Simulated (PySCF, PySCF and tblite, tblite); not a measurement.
# C5H6N2: conformers and averaged spectra

Aim: find the conformers of C5H6N2 (`N#CC#CCCN`), weigh them, and average their properties.

Computed with tblite 0.8.0 (tight binding) and PySCF 2.14.0 (DFT, with response routines of our own); each step states its level. Atoms count from 0 throughout.

## (1) The molecule as given

13 atoms, charge 0, multiplicity 1; geometry from: MMFF94s geometry.

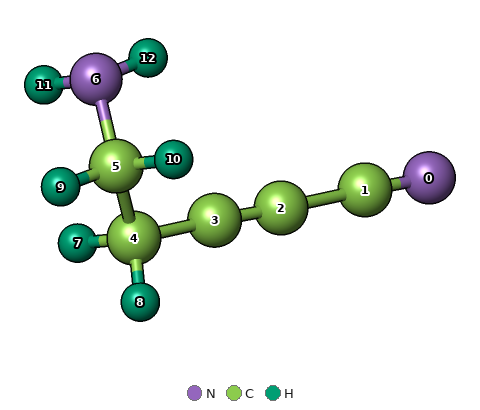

The starting geometry (nitrogen purple, carbon green, hydrogen teal), atoms numbered.

## (2) GFN2-xTB relaxation, conformer 1

What the job is given:

```
{"job": {"xc": "GFN2-xTB", "basis": "xTB", "kind": "relax"}, "charge": 0, "multiplicity": 1}
N      4.476100     1.038500    -0.897800
C      3.416600     0.602900    -0.671000
C      2.037300     0.005700    -0.347300
C      0.943800    -0.442900    -0.117700
C     -0.379900    -1.023500     0.195700
C     -1.405200     0.047700     0.593400
N     -1.741700     0.980800    -0.485900
H     -0.741600    -1.573600    -0.677200
H     -0.276000    -1.747600     1.008100
H     -2.325600    -0.447800     0.926900
H     -1.029400     0.622800     1.448600
H     -2.067300     0.456100    -1.297500
H     -0.911500     1.481300    -0.770700
```

Launch:

```console
$ OMP_NUM_THREADS=1 python ens_run.py task.json out
```

This one command runs the whole study; its stages follow in the order run.

The log of the run:

```text
step      E/eV     max force
  0    -529.71926    4.499
  1    -529.87728    5.827
  2    -530.14866    2.471
  3    -530.11370    4.931
  4    -530.24015    1.186
  5    -530.26200    0.599
  6    -530.29141    0.491
  7    -530.30194    0.321
  8    -530.30873    0.199
  9    -530.31098    0.115
 10    -530.31228    0.102
 11    -530.31292    0.067
 12    -530.31344    0.068
 13    -530.31403    0.070
 14    -530.31466    0.073
 15    -530.31518    0.060
 16    -530.31557    0.056
 17    -530.31592    0.050
 18    -530.31625    0.057
 19    -530.31648    0.036
 20    -530.31648    0.036
 21    -530.31655    0.056
 22    -530.31664    0.064
 23    -530.31672    0.026
 24    -530.31678    0.077
 25    -530.31685    0.061
 26    -530.31691    0.028
 27    -530.31701    0.052
 28    -530.31710    0.073
 29    -530.31724    0.071
 30    -530.31736    0.037
 31    -530.31749    0.029
 32    -530.31766    0.070
 33    -530.31794    0.105
 34    -530.31827    0.087
 35    -530.31850    0.052
 36    -530.31864    0.037
 37    -530.31879    0.069
 38    -530.31894    0.085
 39    -530.31910    0.066
 40    -530.31920    0.026
 41    -530.31925    0.024
 42    -530.31929    0.033
 43    -530.31935    0.045
 44    -530.31941    0.041
 45    -530.31947    0.020
 46    -530.31950    0.011
 47    -530.31951    0.015
 48    -530.31952    0.014
 49    -530.31953    0.008
 50    -530.31954    0.008
 51    -530.31955    0.014
 52    -530.31957    0.020
 53    -530.31959    0.018
 54    -530.31960    0.010
 55    -530.31961    0.010
 56    -530.31962    0.014
 57    -530.31963    0.014
 58    -530.31964    0.008
 59    -530.31965    0.007
 60    -530.31965    0.008
 61    -530.31966    0.011
 62    -530.31967    0.010
 63    -530.31967    0.010
 64    -530.31969    0.012
 65    -530.31970    0.018
 66    -530.31972    0.022
 67    -530.31974    0.017
 68    -530.31976    0.013
 69    -530.31978    0.013
 70    -530.31980    0.020
 71    -530.31983    0.024
 72    -530.31985    0.016
 73    -530.31987    0.010
 74    -530.31988    0.011
 75    -530.31989    0.011
 76    -530.31990    0.007
 77    -530.31990    0.005
 78    -530.31990    0.005
 79    -530.31991    0.006
 80    -530.31991    0.006
 81    -530.31991    0.004
 82    -530.31992    0.005
 83    -530.31992    0.009
 84    -530.31992    0.009
 85    -530.31993    0.011
 86    -530.31993    0.011
 87    -530.31993    0.009
 88    -530.31993    0.004
 89    -530.31993    0.002
```

Gain 0.601 eV; displacement 0.11 Å root mean square.

**GFN2-xTB relaxation, conformer 2**

What the job is given:

```
{"job": {"xc": "GFN2-xTB", "basis": "xTB", "kind": "relax"}, "charge": 0, "multiplicity": 1}
N      4.499600     1.306300    -0.003200
C      3.455300     0.783200     0.031900
C      2.095000     0.074500     0.108600
C      1.015100    -0.458900     0.146500
C     -0.293100    -1.142400     0.219500
C     -1.430400    -0.184200     0.599600
N     -1.719700     0.801000    -0.446400
H     -0.506600    -1.607300    -0.748800
H     -0.238600    -1.950700     0.954300
H     -2.337700    -0.769000     0.790900
H     -1.181800     0.340600     1.530200
H     -2.456400     1.425400    -0.115300
H     -0.905200     1.382000    -0.599100
```

The log of the run:

```text
step      E/eV     max force
  0    -529.67639    4.391
  1    -529.83547    5.658
  2    -530.10148    2.661
  3    -530.05990    4.917
  4    -530.19610    1.140
  5    -530.22001    0.590
  6    -530.25523    0.602
  7    -530.26498    0.325
  8    -530.27260    0.169
  9    -530.27476    0.158
 10    -530.27663    0.089
 11    -530.27762    0.086
 12    -530.27862    0.091
 13    -530.27961    0.098
 14    -530.28077    0.098
 15    -530.28194    0.110
 16    -530.28302    0.089
 17    -530.28389    0.097
 18    -530.28457    0.084
 19    -530.28508    0.073
 20    -530.28550    0.071
 21    -530.28581    0.061
 22    -530.28602    0.040
 23    -530.28602    0.040
 24    -530.28610    0.040
 25    -530.28617    0.110
 26    -530.28630    0.032
 27    -530.28636    0.080
 28    -530.28647    0.074
 29    -530.28657    0.038
 30    -530.28670    0.038
 31    -530.28681    0.065
 32    -530.28702    0.074
 33    -530.28720    0.044
 34    -530.28736    0.036
 35    -530.28752    0.050
 36    -530.28769    0.067
 37    -530.28785    0.050
 38    -530.28798    0.035
 39    -530.28809    0.032
 40    -530.28820    0.045
 41    -530.28831    0.041
 42    -530.28839    0.025
 43    -530.28845    0.024
 44    -530.28850    0.039
 45    -530.28857    0.044
 46    -530.28864    0.028
 47    -530.28869    0.017
 48    -530.28873    0.021
 49    -530.28876    0.031
 50    -530.28880    0.030
 51    -530.28884    0.017
 52    -530.28887    0.011
 53    -530.28889    0.016
 54    -530.28891    0.017
 55    -530.28894    0.014
 56    -530.28897    0.015
 57    -530.28901    0.014
 58    -530.28904    0.017
 59    -530.28907    0.017
 60    -530.28910    0.011
 61    -530.28912    0.014
 62    -530.28913    0.016
 63    -530.28914    0.011
 64    -530.28915    0.008
 65    -530.28916    0.012
 66    -530.28918    0.021
 67    -530.28919    0.025
 68    -530.28921    0.018
 69    -530.28922    0.008
 70    -530.28923    0.008
 71    -530.28923    0.011
 72    -530.28924    0.007
 73    -530.28924    0.003
```

Relaxing gained 0.613 eV and moved the atoms by 0.12 Å on average (rms).

**GFN2-xTB relaxation, conformer 3**

What the job is given:

```
{"job": {"xc": "GFN2-xTB", "basis": "xTB", "kind": "relax"}, "charge": 0, "multiplicity": 1}
N      4.945400    -0.675000     0.442500
C      3.816500    -0.385000     0.286200
C      2.345900    -0.015600     0.102800
C      1.181300     0.290400    -0.062200
C     -0.230600     0.647600    -0.235200
C     -1.160300    -0.544100     0.019200
N     -2.566200    -0.204500    -0.162500
H     -0.478500     1.479600     0.436900
H     -0.371900     1.011500    -1.264900
H     -0.908000    -1.373300    -0.646000
H     -1.014400    -0.914900     1.042200
H     -2.831000     0.552600     0.466500
H     -2.732500     0.131200    -1.097300
```

The log of the run:

```text
step      E/eV     max force
  0    -529.73381    3.996
  1    -529.93548    5.326
  2    -530.12310    4.133
  3    -530.15405    4.358
  4    -530.23324    0.795
  5    -530.26131    0.767
  6    -530.27903    0.388
  7    -530.29425    0.297
  8    -530.29795    0.184
  9    -530.30115    0.139
 10    -530.30248    0.128
 11    -530.30338    0.068
 12    -530.30377    0.049
 13    -530.30409    0.040
 14    -530.30436    0.051
 15    -530.30457    0.040
 16    -530.30472    0.030
 17    -530.30472    0.030
 18    -530.30479    0.023
 19    -530.30497    0.054
 20    -530.30498    0.103
 21    -530.30508    0.035
 22    -530.30523    0.082
 23    -530.30532    0.198
 24    -530.30552    0.091
 25    -530.30566    0.042
 26    -530.30577    0.063
 27    -530.30588    0.069
 28    -530.30601    0.078
 29    -530.30613    0.054
 30    -530.30623    0.040
 31    -530.30632    0.039
 32    -530.30640    0.051
 33    -530.30647    0.044
 34    -530.30653    0.028
 35    -530.30658    0.032
 36    -530.30667    0.053
 37    -530.30682    0.080
 38    -530.30704    0.083
 39    -530.30725    0.058
 40    -530.30739    0.028
 41    -530.30746    0.026
 42    -530.30750    0.031
 43    -530.30754    0.021
 44    -530.30755    0.009
 45    -530.30756    0.009
 46    -530.30757    0.017
 47    -530.30759    0.021
 48    -530.30761    0.016
 49    -530.30762    0.008
 50    -530.30763    0.007
 51    -530.30763    0.011
 52    -530.30764    0.010
 53    -530.30764    0.005
 54    -530.30764    0.001
```

The energy fell by 0.574 eV, and the atoms moved 0.09 Å (root mean square).

## (3) GFN2-xTB relaxation, conformer 4

What the job is given:

```
{"job": {"xc": "GFN2-xTB", "basis": "xTB", "kind": "relax"}, "charge": 0, "multiplicity": 1}
N      4.975400    -0.715400    -0.124400
C      3.844000    -0.413600    -0.230900
C      2.369200    -0.031600    -0.343000
C      1.200800     0.283200    -0.451700
C     -0.216300     0.651200    -0.558900
C     -1.130900    -0.390000     0.088400
N     -2.534000    -0.011200    -0.020300
H     -0.365200     1.637300    -0.094400
H     -0.469200     0.755000    -1.625600
H     -0.987000    -1.365900    -0.384000
H     -0.868600    -0.510700     1.147700
H     -2.709000     0.841900     0.507300
H     -3.113700    -0.729700     0.438000
```

The log of the run:

```text
step      E/eV     max force
  0    -529.67882    3.978
  1    -529.87458    5.278
  2    -530.05889    3.919
  3    -530.08936    4.350
  4    -530.17208    0.752
  5    -530.20133    0.808
  6    -530.22741    0.517
  7    -530.24862    0.350
  8    -530.25730    0.239
  9    -530.26341    0.164
 10    -530.26583    0.120
 11    -530.26775    0.120
 12    -530.26909    0.122
 13    -530.27035    0.101
 14    -530.27148    0.093
 15    -530.27249    0.093
 16    -530.27332    0.076
 17    -530.27396    0.073
 18    -530.27438    0.049
 19    -530.27461    0.037
 20    -530.27461    0.037
 21    -530.27469    0.029
 22    -530.27475    0.125
 23    -530.27488    0.030
 24    -530.27491    0.048
 25    -530.27496    0.015
 26    -530.27500    0.015
 27    -530.27503    0.016
 28    -530.27507    0.015
 29    -530.27511    0.017
 30    -530.27515    0.020
 31    -530.27520    0.019
 32    -530.27527    0.020
 33    -530.27533    0.019
 34    -530.27538    0.017
 35    -530.27542    0.015
 36    -530.27545    0.013
 37    -530.27549    0.014
 38    -530.27552    0.016
 39    -530.27554    0.015
 40    -530.27556    0.011
 41    -530.27557    0.010
 42    -530.27559    0.012
 43    -530.27562    0.020
 44    -530.27565    0.024
 45    -530.27569    0.021
 46    -530.27573    0.013
 47    -530.27576    0.015
 48    -530.27578    0.013
 49    -530.27580    0.009
 50    -530.27581    0.009
 51    -530.27582    0.011
 52    -530.27584    0.014
 53    -530.27586    0.014
 54    -530.27587    0.009
 55    -530.27588    0.007
 56    -530.27588    0.008
 57    -530.27589    0.009
 58    -530.27591    0.011
 59    -530.27593    0.011
 60    -530.27595    0.010
 61    -530.27596    0.011
 62    -530.27598    0.010
 63    -530.27600    0.012
 64    -530.27602    0.012
 65    -530.27604    0.009
 66    -530.27605    0.010
 67    -530.27606    0.011
 68    -530.27608    0.010
 69    -530.27608    0.007
 70    -530.27609    0.007
 71    -530.27610    0.007
 72    -530.27611    0.007
 73    -530.27611    0.007
 74    -530.27612    0.007
 75    -530.27612    0.007
 76    -530.27613    0.006
 77    -530.27614    0.006
 78    -530.27614    0.006
 79    -530.27615    0.005
 80    -530.27615    0.005
 81    -530.27616    0.005
 82    -530.27616    0.005
 83    -530.27617    0.004
 84    -530.27617    0.004
```

Relaxing gained 0.597 eV and moved the atoms by 0.10 Å on average (rms).

## (4) Shieldings, conformer 1: mPW1PW91/pcSseg-1 in cyclohexane

What the job is given:

```
{"job": {"xc": "mPW1PW91", "basis": "pcSseg-1", "solvent": "cyclohexane", "kind": "nmr", "pop": true}, "charge": 0, "multiplicity": 1}
N      4.222296     1.066972    -0.896214
C      3.210003     0.583432    -0.645230
C      2.006537     0.018971    -0.353505
C      0.952638    -0.512532    -0.092957
C     -0.341334    -1.061532     0.207035
C     -1.356475     0.055891     0.569062
N     -1.644236     0.996202    -0.485692
H     -0.704763    -1.619000    -0.662836
H     -0.251726    -1.754471     1.047894
H     -2.296672    -0.420281     0.860403
H     -0.976542     0.619027     1.425594
H     -2.015092     0.526691    -1.304580
H     -0.809024     1.501117    -0.761351
```

The log of the run:

```text
coarse grid: 11280 points
cycle   1  E = -303.3541624971  dE =  9.968e-01  |g| = 4.874e-01  |ddm| = 3.632e+00
cycle   2  E = -303.2575046461  dE =  9.666e-02  |g| = 8.252e-01  |ddm| = 1.325e+00
cycle   3  E = -303.4027001022  dE = -1.452e-01  |g| = 1.754e-01  |ddm| = 8.626e-01
cycle   4  E = -303.4093842097  dE = -6.684e-03  |g| = 5.299e-02  |ddm| = 1.756e-01
cycle   5  E = -303.4099795701  dE = -5.954e-04  |g| = 1.044e-02  |ddm| = 4.959e-02
cycle   6  E = -303.4100020529  dE = -2.248e-05  |g| = 3.199e-03  |ddm| = 1.079e-02
cycle   7  E = -303.4100039866  dE = -1.934e-06  |g| = 1.295e-03  |ddm| = 3.058e-03
final grid: 110256 points
cycle   8  E = -303.4511886091  dE = -2.541e-05  |g| = 5.456e-03  |ddm| = 7.450e-02
cycle   9  E = -303.4511825611  dE =  6.048e-06  |g| = 7.484e-03  |ddm| = 1.030e-02
cycle  10  E = -303.4511948742  dE = -1.231e-05  |g| = 1.794e-03  |ddm| = 5.948e-03
cycle  11  E = -303.4511956984  dE = -8.242e-07  |g| = 2.624e-04  |ddm| = 1.514e-03
cycle  12  E = -303.4511957145  dE = -1.612e-08  |g| = 8.261e-05  |ddm| = 2.860e-04
cycle  13  E = -303.4511957158  dE = -1.228e-09  |g| = 3.622e-05  |ddm| = 8.915e-05
cycle  14  E = -303.4511957160  dE = -2.257e-10  |g| = 1.740e-05  |ddm| = 3.923e-05
converged SCF energy = -303.4511957160

GIAO shielding tensors (ppm)
atom      isotropic    diamagn.    paramagn.     s11        s22        s33       span
  0 N      -24.248     342.919    -367.168   -200.748   -198.507    326.510    527.258
  1 C       73.862     266.927    -193.065    -33.961    -33.814    289.360    323.321
  2 C      122.719     243.394    -120.675     47.663     54.853    265.640    217.977
  3 C       91.254     260.469    -169.215    -14.468     -6.670    294.901    309.369
  4 C      157.754     253.138     -95.384    144.755    156.293    172.213     27.458
  5 C      139.216     244.005    -104.788    116.370    146.143    155.137     38.767
  6 N      230.690     317.954     -87.264    202.417    232.052    257.601     55.183
  7 H       29.385      29.788      -0.404     25.127     28.120     34.908      9.781
  8 H       29.134      28.765       0.369     23.912     27.822     35.668     11.756
  9 H       28.608      28.488       0.120     23.062     28.166     34.597     11.535
 10 H       28.720      29.431      -0.711     23.962     28.253     33.945      9.983
 11 H       31.249      31.545      -0.296     25.159     27.888     40.701     15.543
 12 H       30.212      32.751      -2.538     23.417     28.710     38.510     15.092
```

Wall time 15 s (1 thread of Arm Neoverse V1, shared host); peak memory 0.81 GiB.

Key values: HOMO -7.25 eV, LUMO -1.24 eV; dipole 5.53 D.

## (5) Single-point energy, conformer 1: PBE0/def2-SVP in cyclohexane

The job, as its differences from that of step 4:

```diff
@@ -1,2 +1,2 @@
-{"job": {"xc": "mPW1PW91", "basis": "pcSseg-1", "solvent": "cyclohexane", "kind": "nmr", "pop": true}, "charge": 0, "multiplicity": 1}
+{"job": {"xc": "PBE0", "basis": "def2-SVP", "solvent": "cyclohexane", "kind": "sp"}, "charge": 0, "multiplicity": 1}
 N      4.222296     1.066972    -0.896214
```

The log of the run:

```text
coarse grid: 11280 points
cycle   1  E = -302.8864043944  dE =  9.518e-01  |g| = 4.721e-01  |ddm| = 4.509e+00
cycle   2  E = -302.7881539126  dE =  9.825e-02  |g| = 8.095e-01  |ddm| = 1.522e+00
cycle   3  E = -302.9333564169  dE = -1.452e-01  |g| = 1.647e-01  |ddm| = 8.601e-01
cycle   4  E = -302.9395317601  dE = -6.175e-03  |g| = 4.818e-02  |ddm| = 2.058e-01
cycle   5  E = -302.9400453928  dE = -5.136e-04  |g| = 9.314e-03  |ddm| = 5.995e-02
cycle   6  E = -302.9400642233  dE = -1.883e-05  |g| = 3.164e-03  |ddm| = 1.496e-02
cycle   7  E = -302.9400660902  dE = -1.867e-06  |g| = 1.406e-03  |ddm| = 3.788e-03
final grid: 110256 points
cycle   8  E = -302.9784816336  dE = -2.333e-05  |g| = 6.781e-03  |ddm| = 3.280e-02
cycle   9  E = -302.9784752846  dE =  6.349e-06  |g| = 8.588e-03  |ddm| = 2.030e-02
cycle  10  E = -302.9784919637  dE = -1.668e-05  |g| = 2.106e-03  |ddm| = 1.160e-02
cycle  11  E = -302.9784931122  dE = -1.149e-06  |g| = 3.528e-04  |ddm| = 2.231e-03
cycle  12  E = -302.9784931447  dE = -3.248e-08  |g| = 6.792e-05  |ddm| = 5.375e-04
cycle  13  E = -302.9784931455  dE = -8.444e-10  |g| = 3.328e-05  |ddm| = 1.036e-04
cycle  14  E = -302.9784931457  dE = -1.853e-10  |g| = 1.763e-05  |ddm| = 3.868e-05
converged SCF energy = -302.9784931457
```

It took 5.7 s on 1 thread of Arm Neoverse V1, shared host; peak memory 0.57 GiB.

In short: HOMO -7.01 eV, LUMO -1.08 eV; dipole 5.33 D.

## (6) Shieldings, conformer 2: mPW1PW91/pcSseg-1 in cyclohexane

What the job is given:

```
{"job": {"xc": "mPW1PW91", "basis": "pcSseg-1", "solvent": "cyclohexane", "kind": "nmr", "pop": false}, "charge": 0, "multiplicity": 1}
N      4.258924     1.306182     0.020929
C      3.253660     0.749513     0.054847
C      2.058321     0.100123     0.100645
C      1.006271    -0.493474     0.136199
C     -0.275672    -1.142088     0.209169
C     -1.371702    -0.154608     0.642660
N     -1.630615     0.779700    -0.437227
H     -0.532846    -1.539935    -0.775874
H     -0.216966    -1.968383     0.922636
H     -2.293603    -0.713020     0.827537
H     -1.067768     0.327970     1.587721
H     -2.387391     1.408740    -0.195345
H     -0.805003     1.339767    -0.625225
```

The log of the run:

```text
coarse grid: 11280 points
cycle   1  E = -303.3537213269  dE =  9.986e-01  |g| = 4.852e-01  |ddm| = 3.646e+00
cycle   2  E = -303.2584798055  dE =  9.524e-02  |g| = 8.210e-01  |ddm| = 1.287e+00
cycle   3  E = -303.4016765370  dE = -1.432e-01  |g| = 1.739e-01  |ddm| = 8.488e-01
cycle   4  E = -303.4081696964  dE = -6.493e-03  |g| = 5.360e-02  |ddm| = 1.732e-01
cycle   5  E = -303.4087800529  dE = -6.104e-04  |g| = 9.927e-03  |ddm| = 4.931e-02
cycle   6  E = -303.4087998869  dE = -1.983e-05  |g| = 3.371e-03  |ddm| = 1.037e-02
cycle   7  E = -303.4088018289  dE = -1.942e-06  |g| = 1.638e-03  |ddm| = 3.132e-03
final grid: 110256 points
cycle   8  E = -303.4501948497  dE = -2.539e-05  |g| = 5.685e-03  |ddm| = 7.563e-02
cycle   9  E = -303.4501850340  dE =  9.816e-06  |g| = 8.559e-03  |ddm| = 1.093e-02
cycle  10  E = -303.4502015984  dE = -1.656e-05  |g| = 1.967e-03  |ddm| = 6.770e-03
cycle  11  E = -303.4502025950  dE = -9.966e-07  |g| = 2.550e-04  |ddm| = 1.629e-03
cycle  12  E = -303.4502026092  dE = -1.425e-08  |g| = 9.077e-05  |ddm| = 3.044e-04
cycle  13  E = -303.4502026104  dE = -1.147e-09  |g| = 5.282e-05  |ddm| = 1.057e-04
cycle  14  E = -303.4502026110  dE = -5.632e-10  |g| = 1.747e-05  |ddm| = 5.204e-05
converged SCF energy = -303.4502026110

GIAO shielding tensors (ppm)
atom      isotropic    diamagn.    paramagn.     s11        s22        s33       span
  0 N      -24.432     342.894    -367.326   -201.292   -197.502    325.498    526.790
  1 C       73.800     266.969    -193.169    -34.060    -33.928    289.388    323.447
  2 C      123.495     243.089    -119.593     50.483     55.752    264.251    213.768
  3 C       91.151     259.849    -168.698    -16.438     -7.574    297.466    313.904
  4 C      161.393     250.512     -89.119    151.536    159.595    173.049     21.513
  5 C      139.484     245.039    -105.555    126.854    137.226    154.372     27.518
  6 N      230.745     315.853     -85.108    195.536    237.036    259.663     64.127
  7 H       29.018      28.419       0.598     24.759     27.308     34.987     10.228
  8 H       29.006      27.609       1.397     23.486     27.872     35.661     12.176
  9 H       28.750      28.596       0.154     24.031     27.645     34.574     10.543
 10 H       28.298      29.807      -1.509     23.965     27.140     33.789      9.824
 11 H       30.667      29.781       0.886     23.373     26.963     41.665     18.292
 12 H       30.699      32.441      -1.741     23.008     30.519     38.571     15.563
```

It took 13 s on 1 thread of Arm Neoverse V1, shared host; peak memory 0.76 GiB.

This run: HOMO -7.23 eV, LUMO -1.21 eV; dipole 5.67 D.

## (7) Single-point energy, conformer 2: PBE0/def2-SVP in cyclohexane

The job, as its differences from that of step 6:

```diff
@@ -1,2 +1,2 @@
-{"job": {"xc": "mPW1PW91", "basis": "pcSseg-1", "solvent": "cyclohexane", "kind": "nmr", "pop": false}, "charge": 0, "multiplicity": 1}
+{"job": {"xc": "PBE0", "basis": "def2-SVP", "solvent": "cyclohexane", "kind": "sp"}, "charge": 0, "multiplicity": 1}
 N      4.258924     1.306182     0.020929
```

The log of the run:

```text
coarse grid: 11280 points
cycle   1  E = -302.8858775863  dE =  9.541e-01  |g| = 4.700e-01  |ddm| = 4.510e+00
cycle   2  E = -302.7893368269  dE =  9.654e-02  |g| = 8.046e-01  |ddm| = 1.278e+00
cycle   3  E = -302.9322211389  dE = -1.429e-01  |g| = 1.637e-01  |ddm| = 7.499e-01
cycle   4  E = -302.9382548954  dE = -6.034e-03  |g| = 4.865e-02  |ddm| = 1.825e-01
cycle   5  E = -302.9387796737  dE = -5.248e-04  |g| = 8.828e-03  |ddm| = 5.118e-02
cycle   6  E = -302.9387960526  dE = -1.638e-05  |g| = 3.370e-03  |ddm| = 1.396e-02
cycle   7  E = -302.9387980851  dE = -2.033e-06  |g| = 1.616e-03  |ddm| = 4.033e-03
final grid: 110256 points
cycle   8  E = -302.9774838222  dE = -2.346e-05  |g| = 6.931e-03  |ddm| = 3.733e-02
cycle   9  E = -302.9774750032  dE =  8.819e-06  |g| = 9.239e-03  |ddm| = 1.652e-02
cycle  10  E = -302.9774944049  dE = -1.940e-05  |g| = 2.308e-03  |ddm| = 1.031e-02
cycle  11  E = -302.9774958092  dE = -1.404e-06  |g| = 3.521e-04  |ddm| = 2.421e-03
cycle  12  E = -302.9774958404  dE = -3.120e-08  |g| = 7.517e-05  |ddm| = 4.854e-04
cycle  13  E = -302.9774958411  dE = -6.916e-10  |g| = 5.137e-05  |ddm| = 1.184e-04
cycle  14  E = -302.9774958416  dE = -5.296e-10  |g| = 1.900e-05  |ddm| = 4.861e-05
converged SCF energy = -302.9774958416
```

Run time: 5.6 s. Hardware: 1 thread of Arm Neoverse V1, shared host; peak memory 0.58 GiB.

In short: HOMO -6.99 eV, LUMO -1.06 eV; dipole 5.45 D.

(Part 1 of 3 ends here.)
